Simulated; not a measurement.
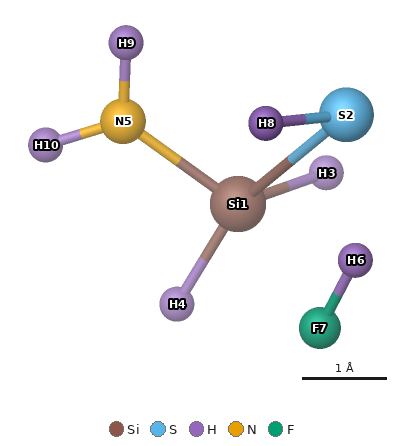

*The input geometry (ball-and-stick view, seen at a tilt; atoms are numbered from 1 in the order of the input).*

Bond lengths as drawn: F–H 1.07 Å, H–N 1.02 Å, H–S 1.36 Å, H–Si 1.50 to 1.51 Å, N–Si 1.73 Å and S–Si 2.44 Å.

## SiNH6SF: molecular dynamics (part 1 of 3)

The run: molecular dynamics of SiNH6SF. Method and program: UKS PBE-D4/def2-SVP.

It belongs to a series of runs on one base structure; here: dynamics from the highest image of the converged band. Figures and captions count atoms from 1; the log counts them from 0 in places.

Input file:
```yaml
crystal:
  periodic: [false, false, false]
  atoms:
    - { symbol: Si, position_ang: [-0.425455, -0.091941, -0.570178] }
    - { symbol: S, position_ang: [-0.047065, 1.424644, 1.299708] }
    - { symbol: H, position_ang: [-1.810933, 0.46318, -0.732947] }
    - { symbol: H, position_ang: [-0.012575, -0.662329, -1.904428] }
    - { symbol: "N", position_ang: [-0.082765, -1.479293, 0.396962] }
    - { symbol: H, position_ang: [0.594465, 1.876978, -0.266506] }
    - { symbol: F, position_ang: [0.69797, 1.494974, -1.263262] }
    - { symbol: H, position_ang: [1.143898, 0.877359, 1.677408] }
    - { symbol: H, position_ang: [-0.221387, -1.536248, 1.406819] }
    - { symbol: H, position_ang: [0.163948, -2.367323, -0.043575] }
magnetization:
  spin_polarized: true
basis:
  gaussian: { orbitals: def2-SVP }
hamiltonian:
  xc: pbe
  dispersion: d4
md:
  timestep: 0.5
  n_steps: 200
  ensemble: nve
  temperature: 100.0
  initial_velocities: maxwell_boltzmann
  seed: 2561
```

Machine: 2 threads of INTEL XEON PLATINUM @ 2.30GHz (Emerald Rapids), 24 GiB of memory available, shared host.

Launch command:
```bash
dft run input.yaml --threads 2 --pin off --max-ram 3072MiB --backend cpu --events-out ev --progress --plain --runs-dir out
```

Output:
```
Engine: dft, x86_64-unknown-linux-gnu
Functional definition: PBE
  parameter kappa = 0.804
  parameter beta = 0.06672455060314922
  exchange = pbe_x(kappa = kappa, mu = beta*pi^2/3)
  correlation = pbe_c(beta = beta)
1069 factors; their error is unknown
mean field evaluation 1: about -22987.7433 eV, gradient 4.5e1 eV
mean field evaluation 2: about -22952.5529 eV, gradient 8.8e1 eV
mean field evaluation 4: about -22995.6442 eV, gradient 7.9e0 eV
mean field evaluation 8: about -22995.8592 eV, gradient 2.3e-1 eV
mean field evaluation 16: about -22995.7877 eV, gradient 8.8e-5 eV
mean field -22995.78768032 eV, -845.0796101471 hartree, gradient 2.9e-5 eV, S^2 0.000000; 0 other end points of the search recorded, 0 dependent functions left out
the calculation of the forces begins
reference -22995.78771343 eV, -845.0796113637 hartree; 26, 26 occupied and 68, 68 virtual orbitals, 1069 factors
md step     0: t =     0.00 fs  T =   100.0 K  F+E_penalty+E_count = -22995.99474648 eV  E_kin = 0.103408 eV  conserved = -22995.89133848 eV  (29 SCF iters)
these checks for a lower state are left out or cut short: starts, cluster_reference, orbital_swaps, neighbouring_geometries, increment
1069 factors; their error is unknown
mean field -22995.78508582 eV, -845.0795148008 hartree, gradient 1.7e-5 eV, S^2 0.000000; 0 other end points of the search recorded, 0 dependent functions left out
the calculation of the forces begins
reference -22995.78511899 eV, -845.0795160199 hartree; 26, 26 occupied and 68, 68 virtual orbitals, 1069 factors
md step     1: t =     0.50 fs  T =    97.4 K  F+E_penalty+E_count = -22995.99201900 eV  E_kin = 0.100735 eV  conserved = -22995.89128352 eV  (30 SCF iters)
[... from here on the SCF iterations and repeated set-up lines of each step are left out, up to the last step ...]
md step     2: t =     1.00 fs  T =    90.5 K  F+E_penalty+E_count = -22995.98474953 eV  E_kin = 0.093595 eV  conserved = -22995.89115467 eV  (30 SCF iters)
md step     3: t =     1.50 fs  T =    81.2 K  F+E_penalty+E_count = -22995.97493428 eV  E_kin = 0.083935 eV  conserved = -22995.89099896 eV  (30 SCF iters)
md step     4: t =     2.00 fs  T =    71.7 K  F+E_penalty+E_count = -22995.96500870 eV  E_kin = 0.074144 eV  conserved = -22995.89086503 eV  (30 SCF iters)
md step     5: t =     2.50 fs  T =    64.1 K  F+E_penalty+E_count = -22995.95707998 eV  E_kin = 0.066291 eV  conserved = -22995.89078887 eV  (31 SCF iters)
md step     6: t =     3.00 fs  T =    59.5 K  F+E_penalty+E_count = -22995.95235061 eV  E_kin = 0.061564 eV  conserved = -22995.89078659 eV  (24 SCF iters)
md step     7: t =     3.50 fs  T =    58.0 K  F+E_penalty+E_count = -22995.95085872 eV  E_kin = 0.060007 eV  conserved = -22995.89085199 eV  (24 SCF iters)
md step     8: t =     4.00 fs  T =    58.6 K  F+E_penalty+E_count = -22995.95158086 eV  E_kin = 0.060624 eV  conserved = -22995.89095734 eV  (30 SCF iters)
md step     9: t =     4.50 fs  T =    59.8 K  F+E_penalty+E_count = -22995.95287472 eV  E_kin = 0.061814 eV  conserved = -22995.89106107 eV  (30 SCF iters)
md step    10: t =     5.00 fs  T =    60.0 K  F+E_penalty+E_count = -22995.95314556 eV  E_kin = 0.062027 eV  conserved = -22995.89111847 eV  (30 SCF iters)
md step    11: t =     5.50 fs  T =    58.4 K  F+E_penalty+E_count = -22995.95153014 eV  E_kin = 0.060427 eV  conserved = -22995.89110271 eV  (31 SCF iters)
md step    12: t =     6.00 fs  T =    55.4 K  F+E_penalty+E_count = -22995.94829849 eV  E_kin = 0.057277 eV  conserved = -22995.89102109 eV  (31 SCF iters)
md step    13: t =     6.50 fs  T =    52.0 K  F+E_penalty+E_count = -22995.94472466 eV  E_kin = 0.053807 eV  conserved = -22995.89091777 eV  (31 SCF iters)
md step    14: t =     7.00 fs  T =    49.8 K  F+E_penalty+E_count = -22995.94239682 eV  E_kin = 0.051542 eV  conserved = -22995.89085450 eV  (31 SCF iters)
md step    15: t =     7.50 fs  T =    49.7 K  F+E_penalty+E_count = -22995.94227779 eV  E_kin = 0.051403 eV  conserved = -22995.89087475 eV  (31 SCF iters)
md step    16: t =     8.00 fs  T =    51.3 K  F+E_penalty+E_count = -22995.94405428 eV  E_kin = 0.053081 eV  conserved = -22995.89097296 eV  (31 SCF iters)
md step    17: t =     8.50 fs  T =    53.3 K  F+E_penalty+E_count = -22995.94620369 eV  E_kin = 0.055102 eV  conserved = -22995.89110124 eV  (31 SCF iters)
md step    18: t =     9.00 fs  T =    53.7 K  F+E_penalty+E_count = -22995.94674029 eV  E_kin = 0.055547 eV  conserved = -22995.89119331 eV  (31 SCF iters)
md step    19: t =     9.50 fs  T =    51.3 K  F+E_penalty+E_count = -22995.94421841 eV  E_kin = 0.053014 eV  conserved = -22995.89120418 eV  (30 SCF iters)
md step    20: t =    10.00 fs  T =    45.8 K  F+E_penalty+E_count = -22995.93843743 eV  E_kin = 0.047310 eV  conserved = -22995.89112780 eV  (31 SCF iters)
md step    21: t =    10.50 fs  T =    38.3 K  F+E_penalty+E_count = -22995.93055468 eV  E_kin = 0.039561 eV  conserved = -22995.89099366 eV  (31 SCF iters)
md step    22: t =    11.00 fs  T =    30.7 K  F+E_penalty+E_count = -22995.92264304 eV  E_kin = 0.031794 eV  conserved = -22995.89084946 eV  (25 SCF iters)
md step    23: t =    11.50 fs  T =    25.3 K  F+E_penalty+E_count = -22995.91694990 eV  E_kin = 0.026207 eV  conserved = -22995.89074248 eV  (25 SCF iters)
md step    24: t =    12.00 fs  T =    23.6 K  F+E_penalty+E_count = -22995.91515239 eV  E_kin = 0.024447 eV  conserved = -22995.89070528 eV  (25 SCF iters)
md step    25: t =    12.50 fs  T =    26.2 K  F+E_penalty+E_count = -22995.91783576 eV  E_kin = 0.027087 eV  conserved = -22995.89074867 eV  (25 SCF iters)
md step    26: t =    13.00 fs  T =    32.4 K  F+E_penalty+E_count = -22995.92431877 eV  E_kin = 0.033459 eV  conserved = -22995.89085974 eV  (25 SCF iters)
md step    27: t =    13.50 fs  T =    40.5 K  F+E_penalty+E_count = -22995.93286139 eV  E_kin = 0.041857 eV  conserved = -22995.89100409 eV  (32 SCF iters)
md step    28: t =    14.00 fs  T =    48.4 K  F+E_penalty+E_count = -22995.94121175 eV  E_kin = 0.050078 eV  conserved = -22995.89113412 eV  (32 SCF iters)
md step    29: t =    14.50 fs  T =    54.3 K  F+E_penalty+E_count = -22995.94735873 eV  E_kin = 0.056156 eV  conserved = -22995.89120280 eV  (31 SCF iters)
md step    30: t =    15.00 fs  T =    57.1 K  F+E_penalty+E_count = -22995.95026177 eV  E_kin = 0.059079 eV  conserved = -22995.89118270 eV  (32 SCF iters)
md step    31: t =    15.50 fs  T =    57.2 K  F+E_penalty+E_count = -22995.95026046 eV  E_kin = 0.059177 eV  conserved = -22995.89108324 eV  (32 SCF iters)
md step    32: t =    16.00 fs  T =    56.0 K  F+E_penalty+E_count = -22995.94891221 eV  E_kin = 0.057959 eV  conserved = -22995.89095296 eV  (32 SCF iters)
md step    33: t =    16.50 fs  T =    55.5 K  F+E_penalty+E_count = -22995.94823475 eV  E_kin = 0.057375 eV  conserved = -22995.89085962 eV  (32 SCF iters)
md step    34: t =    17.00 fs  T =    56.9 K  F+E_penalty+E_count = -22995.94967059 eV  E_kin = 0.058817 eV  conserved = -22995.89085344 eV  (30 SCF iters)
md step    35: t =    17.50 fs  T =    60.3 K  F+E_penalty+E_count = -22995.95332572 eV  E_kin = 0.062388 eV  conserved = -22995.89093726 eV  (30 SCF iters)
md step    36: t =    18.00 fs  T =    64.7 K  F+E_penalty+E_count = -22995.95792465 eV  E_kin = 0.066859 eV  conserved = -22995.89106610 eV  (30 SCF iters)
md step    37: t =    18.50 fs  T =    68.0 K  F+E_penalty+E_count = -22995.96149477 eV  E_kin = 0.070320 eV  conserved = -22995.89117441 eV  (30 SCF iters)
md step    38: t =    19.00 fs  T =    68.8 K  F+E_penalty+E_count = -22995.96236766 eV  E_kin = 0.071156 eV  conserved = -22995.89121167 eV  (30 SCF iters)
md step    39: t =    19.50 fs  T =    66.5 K  F+E_penalty+E_count = -22995.95996272 eV  E_kin = 0.068799 eV  conserved = -22995.89116394 eV  (30 SCF iters)
md step    40: t =    20.00 fs  T =    61.9 K  F+E_penalty+E_count = -22995.95502441 eV  E_kin = 0.063972 eV  conserved = -22995.89105193 eV  (30 SCF iters)
md step    41: t =    20.50 fs  T =    56.5 K  F+E_penalty+E_count = -22995.94930892 eV  E_kin = 0.058391 eV  conserved = -22995.89091804 eV  (30 SCF iters)
md step    42: t =    21.00 fs  T =    52.3 K  F+E_penalty+E_count = -22995.94492299 eV  E_kin = 0.054113 eV  conserved = -22995.89080954 eV  (30 SCF iters)
md step    43: t =    21.50 fs  T =    51.1 K  F+E_penalty+E_count = -22995.94357950 eV  E_kin = 0.052816 eV  conserved = -22995.89076369 eV  (30 SCF iters)
md step    44: t =    22.00 fs  T =    53.4 K  F+E_penalty+E_count = -22995.94599990 eV  E_kin = 0.055200 eV  conserved = -22995.89079948 eV  (30 SCF iters)
md step    45: t =    22.50 fs  T =    58.7 K  F+E_penalty+E_count = -22995.95162054 eV  E_kin = 0.060710 eV  conserved = -22995.89091068 eV  (30 SCF iters)
md step    46: t =    23.00 fs  T =    65.4 K  F+E_penalty+E_count = -22995.95870131 eV  E_kin = 0.067635 eV  conserved = -22995.89106583 eV  (32 SCF iters)
md step    47: t =    23.50 fs  T =    71.2 K  F+E_penalty+E_count = -22995.96483869 eV  E_kin = 0.073626 eV  conserved = -22995.89121229 eV  (31 SCF iters)
md step    48: t =    24.00 fs  T =    74.0 K  F+E_penalty+E_count = -22995.96777871 eV  E_kin = 0.076484 eV  conserved = -22995.89129519 eV  (30 SCF iters)
md step    49: t =    24.50 fs  T =    72.5 K  F+E_penalty+E_count = -22995.96626754 eV  E_kin = 0.074988 eV  conserved = -22995.89127914 eV  (30 SCF iters)
md step    50: t =    25.00 fs  T =    67.1 K  F+E_penalty+E_count = -22995.96059615 eV  E_kin = 0.069430 eV  conserved = -22995.89116632 eV  (30 SCF iters)
md step    51: t =    25.50 fs  T =    59.5 K  F+E_penalty+E_count = -22995.95254330 eV  E_kin = 0.061540 eV  conserved = -22995.89100295 eV  (31 SCF iters)
md step    52: t =    26.00 fs  T =    52.0 K  F+E_penalty+E_count = -22995.94465181 eV  E_kin = 0.053792 eV  conserved = -22995.89085992 eV  (31 SCF iters)
md step    53: t =    26.50 fs  T =    46.8 K  F+E_penalty+E_count = -22995.93914151 eV  E_kin = 0.048346 eV  conserved = -22995.89079598 eV  (31 SCF iters)
md step    54: t =    27.00 fs  T =    44.7 K  F+E_penalty+E_count = -22995.93701417 eV  E_kin = 0.046188 eV  conserved = -22995.89082606 eV  (25 SCF iters)
md step    55: t =    27.50 fs  T =    45.4 K  F+E_penalty+E_count = -22995.93782056 eV  E_kin = 0.046903 eV  conserved = -22995.89091708 eV  (25 SCF iters)
md step    56: t =    28.00 fs  T =    47.5 K  F+E_penalty+E_count = -22995.94015610 eV  E_kin = 0.049144 eV  conserved = -22995.89101215 eV  (31 SCF iters)
md step    57: t =    28.50 fs  T =    49.8 K  F+E_penalty+E_count = -22995.94252728 eV  E_kin = 0.051463 eV  conserved = -22995.89106412 eV  (32 SCF iters)
md step    58: t =    29.00 fs  T =    51.3 K  F+E_penalty+E_count = -22995.94408592 eV  E_kin = 0.053030 eV  conserved = -22995.89105633 eV  (31 SCF iters)
md step    59: t =    29.50 fs  T =    52.1 K  F+E_penalty+E_count = -22995.94490471 eV  E_kin = 0.053901 eV  conserved = -22995.89100357 eV  (32 SCF iters)
md step    60: t =    30.00 fs  T =    53.0 K  F+E_penalty+E_count = -22995.94576527 eV  E_kin = 0.054826 eV  conserved = -22995.89093921 eV  (30 SCF iters)
md step    61: t =    30.50 fs  T =    54.9 K  F+E_penalty+E_count = -22995.94764691 eV  E_kin = 0.056748 eV  conserved = -22995.89089885 eV  (30 SCF iters)
md step    62: t =    31.00 fs  T =    58.3 K  F+E_penalty+E_count = -22995.95116931 eV  E_kin = 0.060262 eV  conserved = -22995.89090733 eV  (30 SCF iters)
md step    63: t =    31.50 fs  T =    63.1 K  F+E_penalty+E_count = -22995.95620075 eV  E_kin = 0.065230 eV  conserved = -22995.89097073 eV  (30 SCF iters)
md step    64: t =    32.00 fs  T =    68.4 K  F+E_penalty+E_count = -22995.96176399 eV  E_kin = 0.070691 eV  conserved = -22995.89107331 eV  (30 SCF iters)
md step    65: t =    32.50 fs  T =    72.6 K  F+E_penalty+E_count = -22995.96628876 eV  E_kin = 0.075109 eV  conserved = -22995.89117972 eV  (30 SCF iters)
md step    66: t =    33.00 fs  T =    74.4 K  F+E_penalty+E_count = -22995.96817118 eV  E_kin = 0.076927 eV  conserved = -22995.89124381 eV  (30 SCF iters)
md step    67: t =    33.50 fs  T =    72.8 K  F+E_penalty+E_count = -22995.96649176 eV  E_kin = 0.075266 eV  conserved = -22995.89122531 eV  (30 SCF iters)
md step    68: t =    34.00 fs  T =    68.2 K  F+E_penalty+E_count = -22995.96162608 eV  E_kin = 0.070515 eV  conserved = -22995.89111112 eV  (30 SCF iters)
md step    69: t =    34.50 fs  T =    62.4 K  F+E_penalty+E_count = -22995.95542218 eV  E_kin = 0.064491 eV  conserved = -22995.89093088 eV  (30 SCF iters)
md step    70: t =    35.00 fs  T =    58.0 K  F+E_penalty+E_count = -22995.95071639 eV  E_kin = 0.059962 eV  conserved = -22995.89075472 eV  (30 SCF iters)
md step    71: t =    35.50 fs  T =    57.6 K  F+E_penalty+E_count = -22995.95025134 eV  E_kin = 0.059589 eV  conserved = -22995.89066276 eV  (24 SCF iters)
md step    72: t =    36.00 fs  T =    62.6 K  F+E_penalty+E_count = -22995.95544831 eV  E_kin = 0.064745 eV  conserved = -22995.89070366 eV  (25 SCF iters)
md step    73: t =    36.50 fs  T =    72.3 K  F+E_penalty+E_count = -22995.96566853 eV  E_kin = 0.074803 eV  conserved = -22995.89086565 eV  (31 SCF iters)
md step    74: t =    37.00 fs  T =    84.4 K  F+E_penalty+E_count = -22995.97839309 eV  E_kin = 0.087312 eV  conserved = -22995.89108147 eV  (30 SCF iters)
md step    75: t =    37.50 fs  T =    95.7 K  F+E_penalty+E_count = -22995.99024091 eV  E_kin = 0.098975 eV  conserved = -22995.89126589 eV  (30 SCF iters)
md step    76: t =    38.00 fs  T =   103.4 K  F+E_penalty+E_count = -22995.99828433 eV  E_kin = 0.106929 eV  conserved = -22995.89135567 eV  (30 SCF iters)
md step    77: t =    38.50 fs  T =   106.1 K  F+E_penalty+E_count = -22996.00104574 eV  E_kin = 0.109714 eV  conserved = -22995.89133186 eV  (30 SCF iters)
md step    78: t =    39.00 fs  T =   104.1 K  F+E_penalty+E_count = -22995.99882211 eV  E_kin = 0.107604 eV  conserved = -22995.89121808 eV  (30 SCF iters)
md step    79: t =    39.50 fs  T =    98.9 K  F+E_penalty+E_count = -22995.99335004 eV  E_kin = 0.102290 eV  conserved = -22995.89105997 eV  (30 SCF iters)
md step    80: t =    40.00 fs  T =    93.0 K  F+E_penalty+E_count = -22995.98708251 eV  E_kin = 0.096172 eV  conserved = -22995.89091053 eV  (30 SCF iters)
md step    81: t =    40.50 fs  T =    88.5 K  F+E_penalty+E_count = -22995.98236909 eV  E_kin = 0.091559 eV  conserved = -22995.89081027 eV  (30 SCF iters)
md step    82: t =    41.00 fs  T =    87.1 K  F+E_penalty+E_count = -22995.98079886 eV  E_kin = 0.090017 eV  conserved = -22995.89078167 eV  (25 SCF iters)
md step    83: t =    41.50 fs  T =    89.0 K  F+E_penalty+E_count = -22995.98283423 eV  E_kin = 0.092009 eV  conserved = -22995.89082572 eV  (25 SCF iters)
md step    84: t =    42.00 fs  T =    93.7 K  F+E_penalty+E_count = -22995.98779402 eV  E_kin = 0.096872 eV  conserved = -22995.89092245 eV  (30 SCF iters)
md step    85: t =    42.50 fs  T =    99.7 K  F+E_penalty+E_count = -22995.99417448 eV  E_kin = 0.103139 eV  conserved = -22995.89103570 eV  (30 SCF iters)
md step    86: t =    43.00 fs  T =   105.5 K  F+E_penalty+E_count = -22996.00022600 eV  E_kin = 0.109103 eV  conserved = -22995.89112332 eV  (30 SCF iters)
md step    87: t =    43.50 fs  T =   109.7 K  F+E_penalty+E_count = -22996.00461465 eV  E_kin = 0.113462 eV  conserved = -22995.89115279 eV  (30 SCF iters)
md step    88: t =    44.00 fs  T =   112.0 K  F+E_penalty+E_count = -22996.00692063 eV  E_kin = 0.115803 eV  conserved = -22995.89111721 eV  (30 SCF iters)
md step    89: t =    44.50 fs  T =   112.8 K  F+E_penalty+E_count = -22996.00773253 eV  E_kin = 0.116691 eV  conserved = -22995.89104170 eV  (30 SCF iters)
md step    90: t =    45.00 fs  T =   113.4 K  F+E_penalty+E_count = -22996.00825318 eV  E_kin = 0.117282 eV  conserved = -22995.89097115 eV  (30 SCF iters)
md step    91: t =    45.50 fs  T =   114.8 K  F+E_penalty+E_count = -22996.00960683 eV  E_kin = 0.118662 eV  conserved = -22995.89094441 eV  (30 SCF iters)
md step    92: t =    46.00 fs  T =   117.3 K  F+E_penalty+E_count = -22996.01224090 eV  E_kin = 0.121270 eV  conserved = -22995.89097133 eV  (30 SCF iters)
```

Run time: the PBE-D4/def2-SVP dynamics run behind this (10 atoms in its input) took 4 min of wall time on 2 threads of Intel Xeon Platinum 8581C (Emerald Rapids). The machine was shared with other jobs. The program was a development build.
